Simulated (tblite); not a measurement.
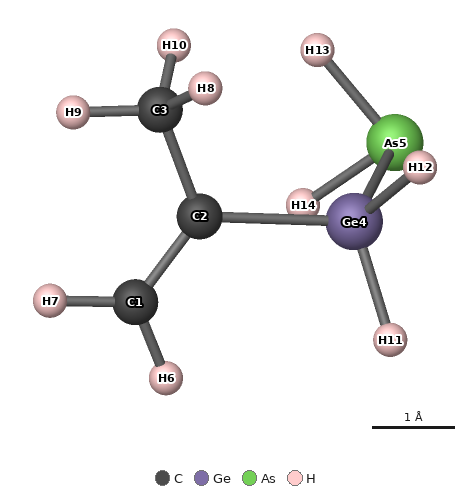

Figure 1. The input geometry (ball-and-stick view, seen at a tilt; atoms are numbered from 1 in the order of the input). Sticks mark near contacts. Bond lengths as drawn: As–Ge 2.39 Å, As–H 1.50 Å, C–C 1.32 to 1.49 Å, C–Ge 1.97 Å, C–H 1.08 to 1.09 Å and Ge–H 1.52 Å.

**Geometry relaxation, with input and output: C$_{3}$H$_{9}$AsGe (part 1 of 4)**

System: C$_{3}$H$_{9}$AsGe.
Method: GFN1-xTB, R-SCC (tblite 0.8.0).

The run did not end well. The geometry comes from this level: GFN2-xTB.

Input file (xtb_job.py):
```python
"""GFN1-xTB geometry optimisation with ASE"""
import json
import numpy as np
from ase.io.zmatrix import parse_zmatrix
from tblite.ase import TBLite
from ase.units import kcal, mol as mol_
from ase.units import Debye
from ase.optimize import MDMin

mol = parse_zmatrix("""
C
C 1 1.322638
C 2 1.494106 1 122.74732
Ge 2 1.974626 1 121.09288 3 -177.53981
As 4 2.392025 2 115.74587 1 99.09647
H 1 1.079363 2 121.33438 3 179.67422
H 1 1.080918 6 116.22034 2 -179.35206
H 3 1.090701 2 109.77867 1 120.84101
H 3 1.088689 8 108.98648 2 122.7015
H 3 1.091749 9 108.77081 8 -116.88426
H 4 1.518319 2 107.29924 1 -26.03035
H 4 1.521672 11 103.28872 6 131.57015
H 5 1.503505 4 90.95321 11 163.32036
H 5 1.501207 13 89.18921 10 81.60536
""")
start = mol.get_positions()

mol.calc = TBLite(method="GFN1-xTB", verbosity=0)
opt = MDMin(mol, trajectory="opt.traj", logfile="-")
done = opt.run(fmax=0.05, steps=300)
print("converged:", done, "after", opt.nsteps, "steps")
print(f"Energy: {mol.get_potential_energy() / (kcal / mol_):.6f} kcal/mol")
print(f"Dipole: {np.linalg.norm(mol.get_dipole_moment()) / Debye:.4f} D")
print("Charges:", np.round(mol.get_charges(), 4))
print("Final positions (angstrom):")
for a in mol:
    print(f"{a.symbol:<2} {a.x:12.6f} {a.y:12.6f} {a.z:12.6f}")
print(f"largest displacement {np.linalg.norm(mol.positions - start, axis=1).max():.4f} angstrom")
json.dump(dict(energy=mol.get_potential_energy(), forces=mol.get_forces().tolist(), dipole=mol.get_dipole_moment().tolist(), charges=mol.get_charges().tolist(),
               symbols=mol.get_chemical_symbols(), start=start.tolist(), final=mol.positions.tolist(), success=bool(done)), open("results.json", "w"))
```

Hardware: 1 thread of Arm Neoverse N1, 16 GiB of memory available, shared host.

Launch command:
```bash
python xtb_job.py
```

Output:
```
Step     Time          Energy          fmax
MDMin:    0 17:39:53     -413.898889        0.601425
MDMin:    1 17:39:53     -413.918119        0.471987
MDMin:    2 17:39:53     -413.883677        2.622261
MDMin:    3 17:39:53     -413.493954        6.448544
MDMin:    4 17:39:53     -411.793661       24.486915
MDMin:    5 17:39:53     -413.154822        7.376799
MDMin:    6 17:39:54     -413.387746       10.017060
MDMin:    7 17:39:54     -412.335544        9.798401
MDMin:    8 17:39:54     -413.360824        9.472056
MDMin:    9 17:39:54     -412.535489        9.168595
MDMin:   10 17:39:54     -413.411865        8.939886
MDMin:   11 17:39:54     -412.652035        8.985056
MDMin:   12 17:39:54     -413.364866        9.580584
MDMin:   13 17:39:54     -412.314859        9.692768
MDMin:   14 17:39:54     -413.439448        8.319225
MDMin:   15 17:39:54     -412.826413        8.510100
MDMin:   16 17:39:54     -413.331903       10.050642
MDMin:   17 17:39:54     -412.347814        9.649308
MDMin:   18 17:39:54     -413.443159        8.320340
MDMin:   19 17:39:54     -412.829612        8.509632
MDMin:   20 17:39:54     -413.332190       10.042432
MDMin:   21 17:39:54     -412.350710        9.648696
MDMin:   22 17:39:54     -413.444741        8.296331
MDMin:   23 17:39:54     -412.838092        8.488680
MDMin:   24 17:39:54     -413.333540       10.029504
MDMin:   25 17:39:54     -412.351464        9.652895
MDMin:   26 17:39:54     -413.445393        8.285402
MDMin:   27 17:39:54     -412.842728        8.476865
MDMin:   28 17:39:54     -413.335296       10.011251
MDMin:   29 17:39:54     -412.351223        9.657478
MDMin:   30 17:39:54     -413.445829        8.277636
MDMin:   31 17:39:54     -412.846035        8.468214
MDMin:   32 17:39:54     -413.336640        9.997780
MDMin:   33 17:39:54     -412.351014        9.660789
MDMin:   34 17:39:54     -413.446194        8.271982
MDMin:   35 17:39:54     -412.848446        8.461896
MDMin:   36 17:39:54     -413.337595        9.988735
MDMin:   37 17:39:54     -412.350968        9.662907
MDMin:   38 17:39:54     -413.446530        8.267643
MDMin:   39 17:39:54     -412.850287        8.457104
MDMin:   40 17:39:54     -413.338261        9.982944
MDMin:   41 17:39:54     -412.351067        9.664149
MDMin:   42 17:39:54     -413.446843        8.264211
MDMin:   43 17:39:54     -412.851745        8.453343
MDMin:   44 17:39:54     -413.338733        9.979308
MDMin:   45 17:39:54     -412.351264        9.664806
MDMin:   46 17:39:54     -413.447135        8.261419
MDMin:   47 17:39:54     -412.852938        8.450287
MDMin:   48 17:39:54     -413.339077        9.977059
MDMin:   49 17:39:54     -412.351519        9.665082
MDMin:   50 17:39:54     -413.447408        8.259094
MDMin:   51 17:39:54     -412.853943        8.447726
MDMin:   52 17:39:54     -413.339336        9.975697
MDMin:   53 17:39:54     -412.351807        9.665114
MDMin:   54 17:39:54     -413.447661        8.257120
MDMin:   55 17:39:54     -412.854809        8.445524
MDMin:   56 17:39:54     -413.339538        9.974902
MDMin:   57 17:39:54     -412.352108        9.664992
MDMin:   58 17:39:54     -413.447896        8.255415
MDMin:   59 17:39:54     -412.855568        8.443591
MDMin:   60 17:39:54     -413.339701        9.974473
MDMin:   61 17:39:54     -412.352413        9.664771
MDMin:   62 17:39:54     -413.448114        8.253923
MDMin:   63 17:39:54     -412.856245        8.441867
MDMin:   64 17:39:54     -413.339836        9.974279
MDMin:   65 17:39:54     -412.352715        9.664489
MDMin:   66 17:39:54     -413.448317        8.252603
MDMin:   67 17:39:54     -412.856854        8.440309
MDMin:   68 17:39:54     -413.339950        9.974237
MDMin:   69 17:39:54     -412.353009        9.664170
MDMin:   70 17:39:54     -413.448505        8.251423
MDMin:   71 17:39:54     -412.857407        8.438887
MDMin:   72 17:39:54     -413.340050        9.974293
MDMin:   73 17:39:54     -412.353292        9.663832
MDMin:   74 17:39:55     -413.448680        8.250360
MDMin:   75 17:39:55     -412.857912        8.437580
MDMin:   76 17:39:55     -413.340138        9.974410
MDMin:   77 17:39:55     -412.353564        9.663484
MDMin:   78 17:39:55     -413.448842        8.249395
MDMin:   79 17:39:55     -412.858378        8.436371
MDMin:   80 17:39:55     -413.340216        9.974563
MDMin:   81 17:39:55     -412.353824        9.663135
MDMin:   82 17:39:55     -413.448994        8.248515
MDMin:   83 17:39:55     -412.858808        8.435247
MDMin:   84 17:39:55     -413.340288        9.974736
MDMin:   85 17:39:55     -412.354071        9.662790
MDMin:   86 17:39:55     -413.449135        8.247708
MDMin:   87 17:39:55     -412.859208        8.434197
MDMin:   88 17:39:55     -413.340353        9.974917
MDMin:   89 17:39:55     -412.354305        9.662452
MDMin:   90 17:39:55     -413.449266        8.246964
MDMin:   91 17:39:55     -412.859580        8.433214
MDMin:   92 17:39:55     -413.340414        9.975099
MDMin:   93 17:39:55     -412.354528        9.662124
MDMin:   94 17:39:55     -413.449389        8.246275
MDMin:   95 17:39:55     -412.859927        8.432290
MDMin:   96 17:39:55     -413.340470        9.975276
MDMin:   97 17:39:55     -412.354739        9.661806
MDMin:   98 17:39:55     -413.449503        8.245635
MDMin:   99 17:39:55     -412.860253        8.431419
MDMin:  100 17:39:55     -413.340523        9.975444
MDMin:  101 17:39:55     -412.354938        9.661500
MDMin:  102 17:39:55     -413.449610        8.245038
MDMin:  103 17:39:55     -412.860559        8.430597
MDMin:  104 17:39:55     -413.340572        9.975602
MDMin:  105 17:39:55     -412.355127        9.661207
MDMin:  106 17:39:55     -413.449710        8.244480
MDMin:  107 17:39:55     -412.860846        8.429819
MDMin:  108 17:39:55     -413.340619        9.975748
MDMin:  109 17:39:55     -412.355305        9.660927
MDMin:  110 17:39:55     -413.449803        8.243956
MDMin:  111 17:39:55     -412.861117        8.429081
MDMin:  112 17:39:55     -413.340663        9.975880
MDMin:  113 17:39:55     -412.355473        9.660659
MDMin:  114 17:39:55     -413.449891        8.243464
MDMin:  115 17:39:55     -412.861373        8.428381
MDMin:  116 17:39:55     -413.340706        9.975999
MDMin:  117 17:39:55     -412.355633        9.660404
MDMin:  118 17:39:55     -413.449973        8.243001
MDMin:  119 17:39:55     -412.861615        8.427716
MDMin:  120 17:39:55     -413.340746        9.976106
MDMin:  121 17:39:55     -412.355783        9.660161
MDMin:  122 17:39:55     -413.450050        8.242564
MDMin:  123 17:39:55     -412.861845        8.427083
MDMin:  124 17:39:55     -413.340785        9.976199
MDMin:  125 17:39:55     -412.355926        9.659929
MDMin:  126 17:39:55     -413.450122        8.242151
MDMin:  127 17:39:55     -412.862062        8.426479
MDMin:  128 17:39:55     -413.340822        9.976280
MDMin:  129 17:39:55     -412.356060        9.659709
MDMin:  130 17:39:55     -413.450190        8.241759
MDMin:  131 17:39:55     -412.862268        8.425904
MDMin:  132 17:39:55     -413.340857        9.976349
MDMin:  133 17:39:55     -412.356188        9.659500
MDMin:  134 17:39:55     -413.450254        8.241388
MDMin:  135 17:39:55     -412.862464        8.425354
MDMin:  136 17:39:55     -413.340892        9.976408
MDMin:  137 17:39:55     -412.356308        9.659301
MDMin:  138 17:39:55     -413.450315        8.241036
MDMin:  139 17:39:55     -412.862651        8.424829
MDMin:  140 17:39:55     -413.340925        9.976455
MDMin:  141 17:39:55     -412.356422        9.659112
MDMin:  142 17:39:56     -413.450371        8.240701
MDMin:  143 17:39:56     -412.862829        8.424326
MDMin:  144 17:39:56     -413.340956        9.976493
MDMin:  145 17:39:56     -412.356531        9.658932
MDMin:  146 17:39:56     -413.450425        8.240382
MDMin:  147 17:39:56     -412.862998        8.423846
MDMin:  148 17:39:56     -413.340987        9.976523
MDMin:  149 17:39:56     -412.356633        9.658761
MDMin:  150 17:39:56     -413.450475        8.240079
MDMin:  151 17:39:56     -412.863160        8.423385
MDMin:  152 17:39:56     -413.341017        9.976544
MDMin:  153 17:39:56     -412.356730        9.658599
MDMin:  154 17:39:56     -413.450522        8.239790
MDMin:  155 17:39:56     -412.863314        8.422944
MDMin:  156 17:39:56     -413.341045        9.976557
MDMin:  157 17:39:56     -412.356823        9.658444
MDMin:  158 17:39:56     -413.450567        8.239514
MDMin:  159 17:39:56     -412.863461        8.422521
MDMin:  160 17:39:56     -413.341073        9.976564
MDMin:  161 17:39:56     -412.356910        9.658298
MDMin:  162 17:39:56     -413.450610        8.239250
MDMin:  163 17:39:56     -412.863602        8.422116
MDMin:  164 17:39:56     -413.341100        9.976564
MDMin:  165 17:39:56     -412.356994        9.658158
MDMin:  166 17:39:56     -413.450650        8.238998
MDMin:  167 17:39:56     -412.863736        8.421726
MDMin:  168 17:39:56     -413.341126        9.976558
MDMin:  169 17:39:56     -412.357073        9.658025
MDMin:  170 17:39:56     -413.450688        8.238758
MDMin:  171 17:39:56     -412.863865        8.421353
MDMin:  172 17:39:56     -413.341151        9.976548
MDMin:  173 17:39:56     -412.357148        9.657898
MDMin:  174 17:39:56     -413.450724        8.238527
MDMin:  175 17:39:56     -412.863989        8.420993
MDMin:  176 17:39:56     -413.341175        9.976533
MDMin:  177 17:39:56     -412.357220        9.657778
MDMin:  178 17:39:56     -413.450758        8.238307
MDMin:  179 17:39:56     -412.864107        8.420648
MDMin:  180 17:39:56     -413.341199        9.976514
MDMin:  181 17:39:56     -412.357288        9.657663
MDMin:  182 17:39:56     -413.450791        8.238096
MDMin:  183 17:39:56     -412.864220        8.420317
MDMin:  184 17:39:56     -413.341222        9.976491
MDMin:  185 17:39:56     -412.357353        9.657553
MDMin:  186 17:39:56     -413.450821        8.237894
MDMin:  187 17:39:56     -412.864329        8.419998
MDMin:  188 17:39:56     -413.341244        9.976465
MDMin:  189 17:39:56     -412.357415        9.657449
MDMin:  190 17:39:56     -413.450851        8.237700
MDMin:  191 17:39:56     -412.864433        8.419691
MDMin:  192 17:39:56     -413.341265        9.976436
MDMin:  193 17:39:56     -412.357475        9.657349
MDMin:  194 17:39:56     -413.450878        8.237515
MDMin:  195 17:39:56     -412.864534        8.419396
MDMin:  196 17:39:56     -413.341286        9.976405
MDMin:  197 17:39:56     -412.357531        9.657254
MDMin:  198 17:39:56     -413.450905        8.237336
MDMin:  199 17:39:56     -412.864630        8.419111
MDMin:  200 17:39:56     -413.341307        9.976372
MDMin:  201 17:39:56     -412.357585        9.657163
MDMin:  202 17:39:56     -413.450930        8.237166
MDMin:  203 17:39:56     -412.864722        8.418838
MDMin:  204 17:39:56     -413.341326        9.976336
MDMin:  205 17:39:56     -412.357637        9.657077
MDMin:  206 17:39:56     -413.450954        8.237001
MDMin:  207 17:39:56     -412.864811        8.418574
MDMin:  208 17:39:56     -413.341345        9.976300
MDMin:  209 17:39:56     -412.357686        9.656994
MDMin:  210 17:39:56     -413.450977        8.236844
MDMin:  211 17:39:57     -412.864896        8.418320
MDMin:  212 17:39:57     -413.341364        9.976261
MDMin:  213 17:39:57     -412.357734        9.656914
MDMin:  214 17:39:57     -413.450999        8.236693
MDMin:  215 17:39:57     -412.864979        8.418075
MDMin:  216 17:39:57     -413.341382        9.976222
MDMin:  217 17:39:57     -412.357779        9.656839
MDMin:  218 17:39:57     -413.451020        8.236547
MDMin:  219 17:39:57     -412.865058        8.417839
MDMin:  220 17:39:57     -413.341400        9.976182
MDMin:  221 17:39:57     -412.357823        9.656766
MDMin:  222 17:39:57     -413.451040        8.236408
MDMin:  223 17:39:57     -412.865134        8.417612
MDMin:  224 17:39:57     -413.341417        9.976140
MDMin:  225 17:39:57     -412.357864        9.656697
MDMin:  226 17:39:57     -413.451059        8.236273
MDMin:  227 17:39:57     -412.865207        8.417393
MDMin:  228 17:39:57     -413.341433        9.976099
MDMin:  229 17:39:57     -412.357904        9.656630
MDMin:  230 17:39:57     -413.451077        8.236144
MDMin:  231 17:39:57     -412.865278        8.417181
MDMin:  232 17:39:57     -413.341449        9.976057
MDMin:  233 17:39:57     -412.357942        9.656566
MDMin:  234 17:39:57     -413.451094        8.236020
MDMin:  235 17:39:57     -412.865346        8.416977
MDMin:  236 17:39:57     -413.341465        9.976014
MDMin:  237 17:39:57     -412.357979        9.656505
MDMin:  238 17:39:57     -413.451111        8.235900
MDMin:  239 17:39:57     -412.865411        8.416781
MDMin:  240 17:39:57     -413.341480        9.975972
MDMin:  241 17:39:57     -412.358015        9.656447
MDMin:  242 17:39:57     -413.451127        8.235785
MDMin:  243 17:39:57     -412.865475        8.416591
MDMin:  244 17:39:57     -413.341495        9.975929
MDMin:  245 17:39:57     -412.358049        9.656391
MDMin:  246 17:39:57     -413.451142        8.235675
MDMin:  247 17:39:57     -412.865536        8.416407
MDMin:  248 17:39:57     -413.341509        9.975886
MDMin:  249 17:39:57     -412.358081        9.656337
MDMin:  250 17:39:57     -413.451157        8.235568
MDMin:  251 17:39:57     -412.865595        8.416231
MDMin:  252 17:39:57     -413.341523        9.975844
MDMin:  253 17:39:57     -412.358113        9.656286
MDMin:  254 17:39:57     -413.451171        8.235466
MDMin:  255 17:39:57     -412.865651        8.416060
MDMin:  256 17:39:57     -413.341537        9.975802
MDMin:  257 17:39:57     -412.358143        9.656236
MDMin:  258 17:39:57     -413.451185        8.235367
MDMin:  259 17:39:57     -412.865706        8.415895
MDMin:  260 17:39:57     -413.341550        9.975760
MDMin:  261 17:39:57     -412.358172        9.656189
MDMin:  262 17:39:57     -413.451198        8.235272
MDMin:  263 17:39:57     -412.865759        8.415736
MDMin:  264 17:39:57     -413.341563        9.975718
MDMin:  265 17:39:57     -412.358200        9.656143
MDMin:  266 17:39:57     -413.451211        8.235180
MDMin:  267 17:39:57     -412.865810        8.415582
MDMin:  268 17:39:57     -413.341576        9.975676
MDMin:  269 17:39:57     -412.358227        9.656099
MDMin:  270 17:39:57     -413.451223        8.235092
MDMin:  271 17:39:57     -412.865859        8.415433
MDMin:  272 17:39:57     -413.341588        9.975635
MDMin:  273 17:39:57     -412.358253        9.656057
MDMin:  274 17:39:57     -413.451234        8.235007
MDMin:  275 17:39:57     -412.865907        8.415290
MDMin:  276 17:39:57     -413.341600        9.975595
MDMin:  277 17:39:57     -412.358279        9.656017
MDMin:  278 17:39:57     -413.451246        8.234925
MDMin:  279 17:39:58     -412.865953        8.415151
MDMin:  280 17:39:58     -413.341612        9.975555
MDMin:  281 17:39:58     -412.358303        9.655978
MDMin:  282 17:39:58     -413.451257        8.234846
MDMin:  283 17:39:58     -412.865998        8.415017
MDMin:  284 17:39:58     -413.341623        9.975515
MDMin:  285 17:39:58     -412.358326        9.655941
MDMin:  286 17:39:58     -413.451267        8.234770
MDMin:  287 17:39:58     -412.866041        8.414888
MDMin:  288 17:39:58     -413.341634        9.975476
MDMin:  289 17:39:58     -412.358349        9.655905
MDMin:  290 17:39:58     -413.451277        8.234697
MDMin:  291 17:39:58     -412.866082        8.414763
MDMin:  292 17:39:58     -413.341645        9.975438
MDMin:  293 17:39:58     -412.358371        9.655871
MDMin:  294 17:39:58     -413.451287        8.234626
MDMin:  295 17:39:58     -412.866123        8.414642
MDMin:  296 17:39:58     -413.341656        9.975400
MDMin:  297 17:39:58     -412.358392        9.655838
MDMin:  298 17:39:58     -413.451296        8.234558
MDMin:  299 17:39:58     -412.866161        8.414525
MDMin:  300 17:39:58     -413.341666        9.975363
converged: False after 300 steps
Energy: -9531.885331 kcal/mol
Dipole: 1.3511 D
Charges: [-0.0435 -0.0535 -0.0836  0.0227  0.0874  0.0239  0.0203  0.0396  0.0331
  0.0332 -0.0549 -0.0513  0.0129  0.0137]
Final positions (angstrom):
C      0.063553    -0.015477    -0.005070
C      1.287834    -0.028682    -0.005376
C      2.152622     1.287602    -0.001178
Ge     2.365224    -1.712059    -0.062103
As     3.135601    -2.305260    -2.206774
H     -0.594441    -0.964417    -0.003080
H     -0.600202     0.935386     0.003427
H      2.779457     1.334452     0.882784
H      1.472557     2.138547    -0.004616
H      2.793181     1.339918    -0.874776
H      1.463686    -2.760937     0.485751
H      3.484871    -1.625667     0.915218
H      3.566536    -0.913787    -2.516831
H      1.795373    -2.053590    -2.805796
largest displacement 0.0656 angstrom
```

Trajectory as extended XYZ (Å, eV, eV/Å), 58 of the 301 frames kept, from step=0 to step=300:
```
14
Properties=species:S:1:pos:R:3:forces:R:3 step=0 energy=-413.89889
C     0.0000    0.0000    0.0000   -0.1583   0.0988   0.0188
C     1.3226    0.0000    0.0000    0.4520  -0.3742  -0.1171
C     2.1309    1.2566    0.0000   -0.0266   0.0839   0.0002
Ge    2.3424   -1.6894   -0.0726    0.1521  -0.2894   0.2441
As    3.1707   -2.3112   -2.2287   -0.3235   0.4382   0.2550
H    -0.5613   -0.9219   -0.0052   -0.1643  -0.1510  -0.0003
H    -0.5798    0.9121    0.0162   -0.1195   0.0862   0.0035
H     2.7730    1.2824    0.8812    0.0598   0.0389   0.0634
H     1.4987    2.1430   -0.0037   -0.0110   0.0787   0.0062
H     2.7786    1.2835   -0.8784    0.0480   0.0329  -0.0416
H     1.4601   -2.7750    0.5175    0.2427   0.3005  -0.1987
H     3.4745   -1.5713    0.9374   -0.3132  -0.0432  -0.3188
H     3.5369   -0.8840   -2.5275    0.0445  -0.1975   0.0320
H     1.8187   -2.0688   -2.8346    0.1174  -0.1028   0.0532
14
Properties=species:S:1:pos:R:3:forces:R:3 step=5 energy=-413.15482
C    -0.0881   -0.0095    0.0006    7.3571   0.5369  -0.0522
C     1.4269   -0.0189   -0.0074   -7.2668  -0.2466   0.0371
C     2.1380    1.2608   -0.0007    0.5035   0.4274  -0.0143
Ge    2.3499   -1.7005   -0.0668    0.2582  -0.2955   0.0466
As    3.1523   -2.2905   -2.2043    0.0044  -0.0069  -0.0168
H    -0.5766   -0.9338   -0.0049   -0.7883  -0.9822   0.0095
H    -0.5900    0.9273    0.0165   -0.4194   0.3200   0.0038
H     2.7768    1.2880    0.8833    0.1662   0.1800   0.0443
H     1.4973    2.1439   -0.0030   -0.0550  -0.1142   0.0015
H     2.7836    1.2906   -0.8796    0.1891   0.2046  -0.0456
H     1.4727   -2.7607    0.5046   -0.0031   0.0619  -0.0493
H     3.4613   -1.5756    0.9196    0.0565  -0.0751  -0.0223
H     3.5431   -0.8898   -2.5249    0.0239   0.0034   0.0255
H     1.8188   -2.0753   -2.8312   -0.0262  -0.0138   0.0321
```

The tblite run behind this (14 atoms in its input) lasted 5.4 s of wall time on one thread of Arm Neoverse N1. The machine was shared with other jobs.
